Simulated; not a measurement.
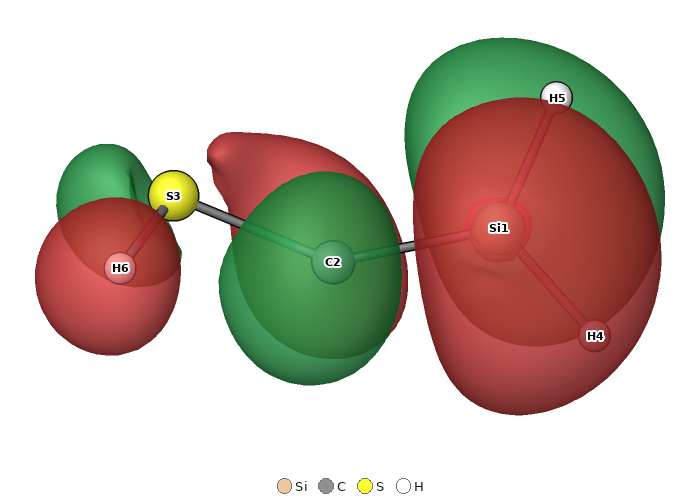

The picture shows: CH3SSi (SMILES [SiH2]=[C]S) (doublet). The LUMO (α) at ±0.08 Å⁻³ᐟ² (green and red are the two phases), seen at a tilt.

Theory: UKS PBE0-D4/6-31G.

The calculation's input:

```
crystal:
  periodic: [false, false, false]
  atoms:
    - { symbol: Si, position_ang: [-0.80325, 0.41992, -0.72629] }
    - { symbol: C, position_ang: [0.33663, -0.62231, 0.15524] }
    - { symbol: S, position_ang: [1.33311, -0.03961, 1.42628] }
    - { symbol: H, position_ang: [-1.51256, -0.34658, -1.74489] }
    - { symbol: H, position_ang: [-1.28951, 1.80518, -0.79172] }
    - { symbol: H, position_ang: [1.93559, -1.21659, 1.68138] }
magnetization:
  spin_polarized: true
  initial_magnetization: 1
basis:
  gaussian: { orbitals: "6-31G" }
hamiltonian:
  xc: pbe0
  dispersion: d4
relax:
  f_tol: 0.02
  max_steps: 40
output:
  orbitals: {}
```

Run with:

```sh
dft run input.yaml --threads 1 --pin off --max-ram 2048MiB --backend cpu --events-out ev --progress --plain --runs-dir out
```

The fields are those of the relaxed geometry.

Question: What is the character of this orbital?

Answer: Its weight (Hirshfeld) is mainly on Si1 (about 55 %), C2 (about 25 %) and S3 (about 5 %); π-antibonding (π*) across Si1–C2. Its energy is −1.37 eV.

The PBE0-D4/6-31G relaxation behind this (6 atoms in its input) took 30 s on one thread of Arm Neoverse V2. The host was shared, and the program was a development build.
